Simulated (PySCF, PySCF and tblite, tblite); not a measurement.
# C5H8ClNO: a path driven as rotation about a bond, and NMR exchange, part 2 of 2

PySCF and tblite. Atoms count from 0. The steps go on from the part before.

### 9 Kinetics and line shapes

The job: settings as JSON, then the geometry in Å.

```
{"job": {"smiles": "C/C(Cl)=C(/C)C(N)=O", "charge": 0, "mult": 1, "motion": "rotation", "what": "amide", "atoms": [5, 6], "drives": [{"terms": [["t", [3, 5, 6, 14], 0.25], ["t", [3, 5, 6, 15], 0.25], ["t", [7, 5, 6, 14], 0.25], ["t", [7, 5, 6, 15], 0.25]], "by": 180, "n": 12}], "flip": [5, 6], "study": "path", "level": {"kind": "nmr", "xc": "BHandHLYP", "basis": "pcSseg-1"}, "fields": [80, 90, 360], "first": 0, "seed": 486, "kind": "path"}, "charge": 0, "multiplicity": 1}
C      2.289256     0.162306    -0.385080
C      1.105262    -0.666260    -0.040418
Cl     1.545404    -2.289541     0.413027
C     -0.182545    -0.304391    -0.018412
C     -1.284368    -1.260840     0.346853
C     -0.585781     1.095571    -0.349100
N     -1.752078     1.489518     0.221371
O      0.034188     1.845935    -1.075959
H      1.979189     1.166054    -0.657853
H      2.979946     0.197924     0.457103
H      2.814555    -0.284255    -1.228552
H     -0.982362    -2.281124     0.125345
H     -2.187309    -1.039466    -0.217844
H     -1.509806    -1.209408     1.413277
H     -2.223973     0.948309     0.921653
H     -2.047175     2.438612     0.063177
```

Log:

```text
stationary points (kcal/mol above the start)
  n  kind          group   xTB      DFT    lowest mode
  0  minimum      C1       0.00     0.00      50.1
  1  saddle       C1      13.49    16.00    -446.0
  2  minimum      C1       0.00     0.00      50.3

GFN2-xTB energies: T/K, barrier G, reaction G (kcal/mol), k forward, k back (1/s)
 150.00    12.68    -0.01   1.06e-06   1.05e-06
 200.00    12.66    -0.01     0.0607     0.0597
 250.00    12.68    -0.01       42.5       41.9
 298.15    12.73    -0.01   2.87e+03   2.83e+03
 350.00    12.82    -0.01   7.22e+04   7.13e+04
 400.00    12.92    -0.01   7.23e+05   7.14e+05
 500.00    13.20    -0.01   1.77e+07   1.75e+07

BHandHLYP/pcSseg-1 + D3(BJ) energies: T/K, barrier G, reaction G (kcal/mol), k forward, k back (1/s)
 150.00    15.19    -0.01   2.32e-10   2.27e-10
 200.00    15.18    -0.01   0.000109   0.000107
 250.00    15.20    -0.01       0.27      0.266
 298.15    15.25    -0.01       41.3       40.7
 350.00    15.33    -0.01   1.95e+03   1.92e+03
 400.00    15.44    -0.01   3.06e+04   3.02e+04
 500.00    15.71    -0.01   1.41e+06    1.4e+06
```

Barriers by level (kcal/mol; entropies in cal/(mol K)). Zero-point and thermal terms come from xTB in every row. ΔG‡ leaves symmetry out; the rate counts one path; effective ΔG‡, where given, is the barrier that would give that rate by Eyring's equation alone:

```csv
level,ΔE‡,with zero-point,ΔH‡,ΔS‡,ΔG‡ (298 K),ΔE of reaction,k at 298 K (1/s),effective ΔG‡
GFN2-xTB,13.49,12.85,12.70,-0.1,12.73,0.00,2.9e+03,12.73
BHandHLYP/pcSseg-1 + D3(BJ),16.00,15.37,15.21,-0.1,15.25,0.00,41,15.25
```

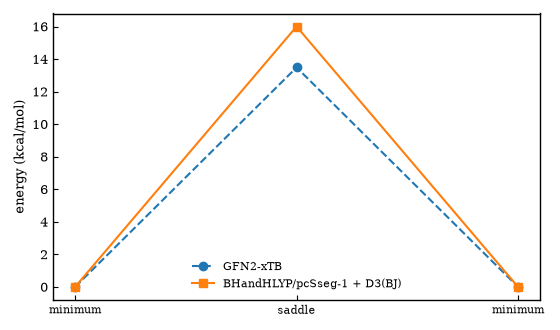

The xTB stationary points, at both levels.

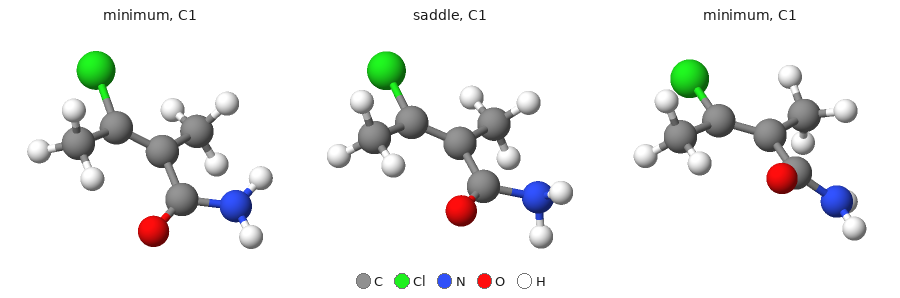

The stationary points in order.

Sites that the driver pairs across this motion, and where their lines would merge (no couplings; faster rotations or exchange between molecules can average them sooner):

```csv
nucleus,sites: shielding (ppm),proton frequency (MHz),spread (Hz),coalescence (K),lines at 298 K
1H,H14: 27.00; H15: 27.14,80,11,292,1
1H,H14: 27.00; H15: 27.14,90,12,293,1
1H,H14: 27.00; H15: 27.14,360,48,309,2
```

### 10 Nudged elastic band, band settings drawn wide

The job: settings as JSON, then the geometry in Å.

```
{"job": {"images": 9, "spring": 3.0, "start": "scan", "climb": true, "fmax": 0.03, "method": "GFN1-xTB", "steps": 200, "xc": "GFN1-xTB", "basis": "xTB", "kind": "neb"}, "charge": 0, "multiplicity": 1}
C      2.289256     0.162306    -0.385080
C      1.105262    -0.666260    -0.040418
Cl     1.545404    -2.289541     0.413027
C     -0.182545    -0.304391    -0.018412
C     -1.284368    -1.260840     0.346853
C     -0.585781     1.095571    -0.349100
N     -1.752078     1.489518     0.221371
O      0.034188     1.845935    -1.075959
H      1.979189     1.166054    -0.657853
H      2.979946     0.197924     0.457103
H      2.814555    -0.284255    -1.228552
H     -0.982362    -2.281124     0.125345
H     -2.187309    -1.039466    -0.217844
H     -1.509806    -1.209408     1.413277
H     -2.223973     0.948309     0.921653
H     -2.047175     2.438612     0.063177
```

Log:

```text
image   E - E0 / eV
  0       0.0000
  1       0.0650
  2       0.3046
  3       0.4335
  4       0.3264
  5       0.1180
  6       0.0028
  7      -0.0150
  8      -0.0003
```

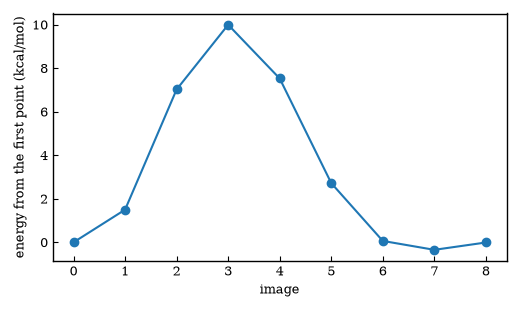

Energy along the band.

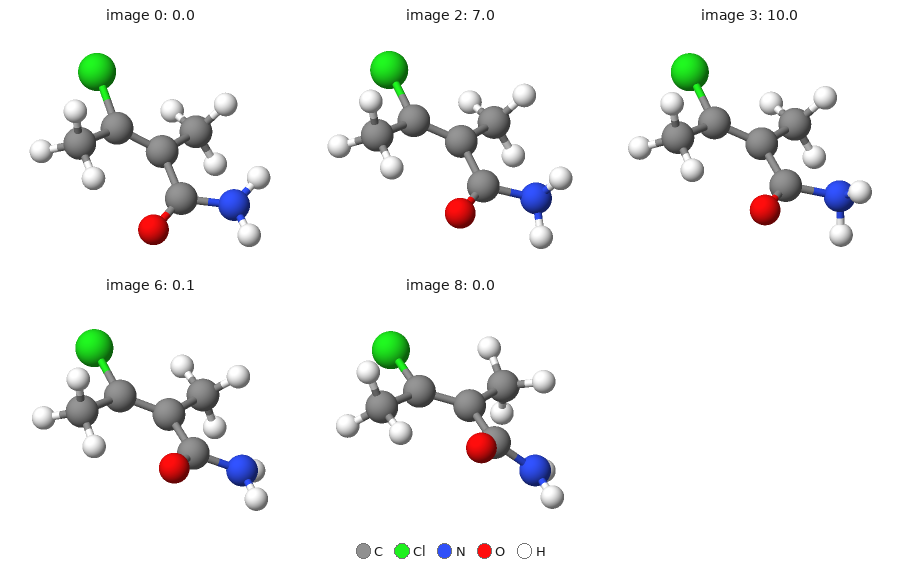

Images along the band, with energies in kcal/mol.

### 11 What came out

The summary covers parts 1 to 2.

| quantity | value |
| --- | --- |
| barrier (BHandHLYP/pcSseg-1 + D3(BJ)) | ΔE‡ 16.0, ΔG‡(298 K) 15.2 kcal/mol |
| barrier (GFN2-xTB) | ΔE‡ 13.5 kcal/mol |
| rate at 298 K | 41 s⁻¹ |
| end of the path | the start, renumbered or mirrored |
| coalescence of 1H H14 | 309 K at 360 MHz |

The barrier is 16.0 kcal/mol at the DFT level (xTB: 13.5); with thermal terms and the count of paths the DFT value gives a rate of 41 s⁻¹ at 298 K. An error of 1.4 kcal/mol changes that rate tenfold. The 1H lines of H14 and its partners, 48 Hz apart at 360 MHz, merge at 309 K, so by this path alone the exchange at 298 K is intermediate, with broad lines, for them; other paths were not followed.
